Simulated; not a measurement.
**Single-point calculation, with input and output: HfAlO**

The run: single-point calculation of HfAlO (P4/nmm, 6 atoms in the cell). Method and program: DFT, PBE, plane waves, PAW, Ueff = 8 eV on Hf d.

The structure was made by a generator, so it may or may not be a known phase. The run did not end well. Figures and captions count atoms from 1; the log counts them from 0 in places.

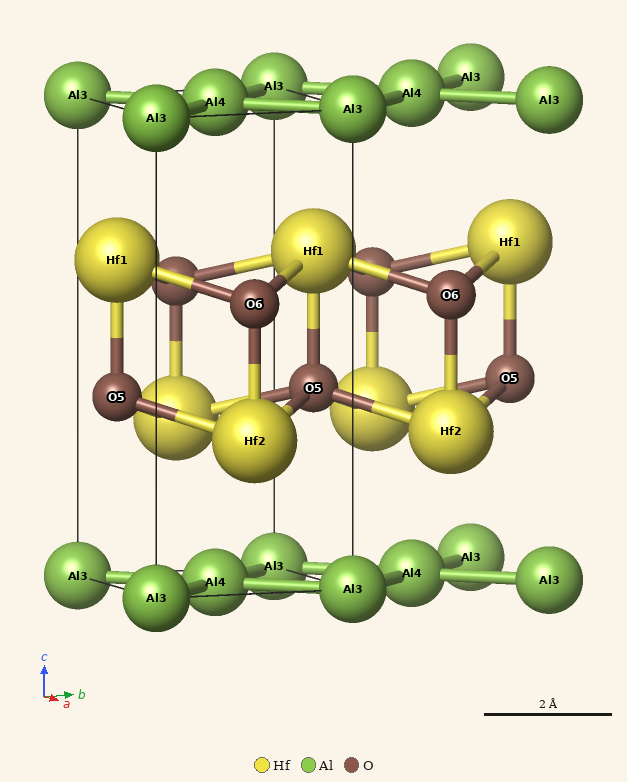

**Figure 1.** The input geometry (ball-and-stick view of the cell of the calculation, repeated 1 × 2 × 1, seen slightly off an axis; atoms are numbered from 1 in the order of the input).

What the run reported

| quantity | value |
| --- | --- |
| outcome | stopped at the time limit |
| space group (tolerance 0.01 Å) | P4/nmm (129) |
| hardware | 1 thread of Arm Neoverse V2, 24 GiB of memory available, shared host |
| wall time | 2 min |
| peak memory | 1.7 GiB |

What went wrong

Settings chosen away from the usual ones: crystal.symmetry set to {"detect": false}; hamiltonian.hubbard set to {"sites": [{"species": "Hf", "l": "d", "u_eff": 8.0}], "double_counting": "amf"}. The run was cut off by its time limit, so the output is incomplete.

Input file
```yaml
crystal:
  lattice:
    - [3.3453774379, 0.0, 0.0]
    - [0.0, 3.3453774379, 0.0]
    - [0.0, 0.0, 7.6412070128]
  atoms:
    - { symbol: Hf, position: [0.5, 0.0, 0.680826877] }
    - { symbol: Hf, position: [0.0, 0.5, 0.319173123] }
    - { symbol: Al, position: [0.0, 0.0, 0.0] }
    - { symbol: Al, position: [0.5, 0.5, 0.0] }
    - { symbol: O, position: [0.5, 0.0, 0.3963456852] }
    - { symbol: O, position: [0.0, 0.5, 0.6036543148] }
  symmetry: { detect: false }
basis:
  ecutwfc: 420
kpoints:
  mp_grid: { grid: [12, 12, 6] }
hamiltonian:
  xc: pbe
  hubbard: { sites: [{ species: Hf, l: d, u_eff: 8.0 }], double_counting: amf }
scf:
  occupations: { method: gaussian, width: 0.1 }
output:
  forces: true
  eigenvalues: true
  stress: true
```

Command:
```bash
dft run input.yaml --threads 1 --pin off --max-ram 2048MiB --backend cpu --events-out ev --progress --plain --runs-dir out
```

Output
```
Hf: projections on atomic orbitals take those of the free atom [Kr 4d10] 4f14 5s2 5p6 5d2 6s2, of charge +0.00 (hamiltonian.pseudopotentials.projection_atoms); the dataset's partial waves leave at most 4.9e-5 of an orbital's norm unspanned inside its sphere
Al: projections on atomic orbitals take those of the free atom [Ne] 3s2 3p1, of charge +0.00 (hamiltonian.pseudopotentials.projection_atoms); the dataset's partial waves leave at most 3.3e-8 of an orbital's norm unspanned inside its sphere
O: projections on atomic orbitals take those of the free atom [He] 2s2 2p4, of charge +0.00 (hamiltonian.pseudopotentials.projection_atoms); the dataset's partial waves leave at most 1.9e-8 of an orbital's norm unspanned inside its sphere
Engine: dft, aarch64-unknown-linux-gnu
Pseudopotentials: kind: paw
Pseudopotential: Hf, paw, valence charge 26, recommended cutoff 420 eV (normal), Hf.paw
Pseudopotential: Al, paw, valence charge 3, recommended cutoff 420 eV (normal), Al.paw
Pseudopotential: O, paw, valence charge 6, recommended cutoff 420 eV (normal), O.paw
Functional definition: PBE
  parameter kappa = 0.804
  parameter beta = 0.06672455060314922
  exchange = pbe_x(kappa = kappa, mu = beta*pi^2/3)
  correlation = pbe_c(beta = beta)
Crystal: 6 atoms, lattice volume = 85.517 Å³
Basis set: ecut = 420 eV, 1665 PW (Γ), exchange–correlation on 48×48×108 points (8 copies of the dense FFT grid, shifted against one another)
Bands: 42, of which v1, the nominal top of the filled ones, is band 35 counted from 1 (34 counted from 0)
Symmetry: 1 space group operations
k-points: 436 of 864 (time reversal used)
Non-local potential: Hf, projectors of the file, l = 0: 3, l = 1: 2, l = 2: 2, l = 3: 3
Non-local potential: Al, projectors of the file, l = 0: 2, l = 1: 2, l = 2: 1
Non-local potential: O, projectors of the file, l = 0: 2, l = 1: 2, l = 2: 1
PAW form: soft (Blöchl's): semilocal exchange-correlation on the pseudo side does not see the compensation charge
PAW one-centre angular grid: Hf, 590 points (default); XC on 64 Gauss nodes
PAW one-centre angular grid: Al, 110 points (default); XC on 64 Gauss nodes
PAW one-centre angular grid: O, 110 points (default); XC on 64 Gauss nodes
Initial density: superposition of atomic densities (chi_scale 0.1, normalization cell, long waves of neutral atoms under a Hubbard term (reshape's long-wave potential 1.22 eV rms, cloud 2.41 Å wide))
Initial wavefunctions: pseudopotential atomic-orbital guess
Functional: x = pbe(κ = 0.804, μ = 0.2195149727645171), c = pbe(β = 0.06672455060314922)
SCF iter   1: F=—  HF=-33665.599573 eV  |F-HF|=—  |Δ(HF+E_count)|=         —  Δρ=1.95e-1  dr2=8.35e1  ethr=3.10e-3  ⟨swp⟩=5.9  Hψ=69198  notcnv=0
preconditioner: auto → Kerker (q_TF=auto, 2.639 Å⁻¹)  [metal: Δε(μ)=0.015 eV  Ē_g=16.245 eV  σ=0.100 eV  W_gap=0.08  n_scr=26 (ndim 8)  ℏωp=32.6 eV  f_vac=0.000  D(μ)=2.80/eV (n_scr^D=16)]
SCF iter   2: F=—  HF=-33658.781057 eV  |F-HF|=—  |Δ(HF+E_count)|=    6.82e0  Δρ=8.38e-2  dr2=1.53e1  ethr=3.10e-3  ⟨swp⟩=4.0  Hψ=44050  notcnv=0  defer=801
SCF iter   3: F=—  HF=-33657.298103 eV  |F-HF|=—  |Δ(HF+E_count)|=    1.48e0  Δρ=3.28e-2  dr2=8.48e0  ethr=3.10e-3  ⟨swp⟩=2.9  Hψ=36552  notcnv=0  defer=851
SCF iter   4: F=—  HF=-33656.165436 eV  |F-HF|=—  |Δ(HF+E_count)|=    1.13e0  Δρ=2.25e-2  dr2=1.35e0  ethr=3.10e-3  ⟨swp⟩=3.9  Hψ=40012  notcnv=0  defer=918
SCF iter   5: F=—  HF=-33656.040682 eV  |F-HF|=—  |Δ(HF+E_count)|=   1.25e-1  Δρ=1.14e-2  dr2=2.06e-1  ethr=1.92e-3  ⟨swp⟩=4.0  Hψ=34581  notcnv=0  defer=912
SCF iter   6: F=—  HF=-33656.114223 eV  |F-HF|=—  |Δ(HF+E_count)|=   7.35e-2  Δρ=9.18e-3  dr2=1.31e-1  ethr=2.95e-4  ⟨swp⟩=3.6  Hψ=34466  notcnv=0  defer=910
SCF iter   7: F=—  HF=-33656.119508 eV  |F-HF|=—  |Δ(HF+E_count)|=   5.28e-3  Δρ=4.01e-3  dr2=1.43e-2  ethr=1.86e-4  ⟨swp⟩=3.3  Hψ=34151  notcnv=0  defer=917
SCF iter   8: F=—  HF=-33656.136242 eV  |F-HF|=—  |Δ(HF+E_count)|=   1.67e-2  Δρ=1.51e-3  dr2=2.53e-3  ethr=2.05e-5  ⟨swp⟩=2.6  Hψ=35439  notcnv=0  defer=913
```

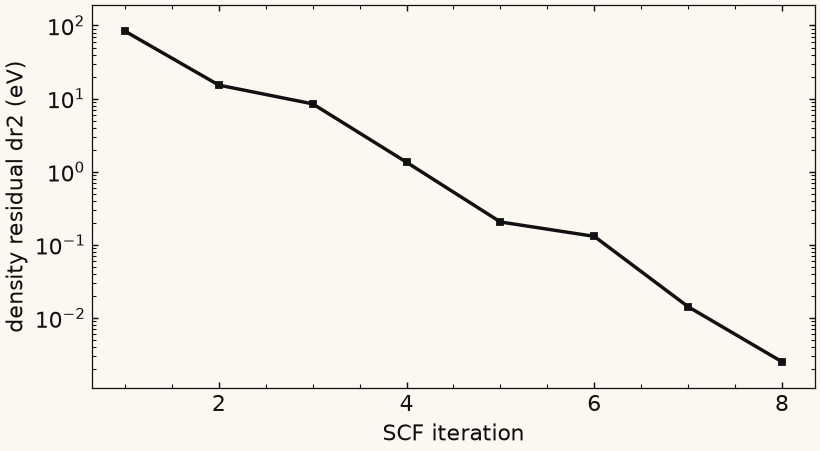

**Figure 2.** Convergence of the self-consistent field: density residual dr2 against the SCF iteration. The run ended after 8 iterations.

```
Error: SIGTERM received: cancelled by the caller after 8 completed SCF iterations
```
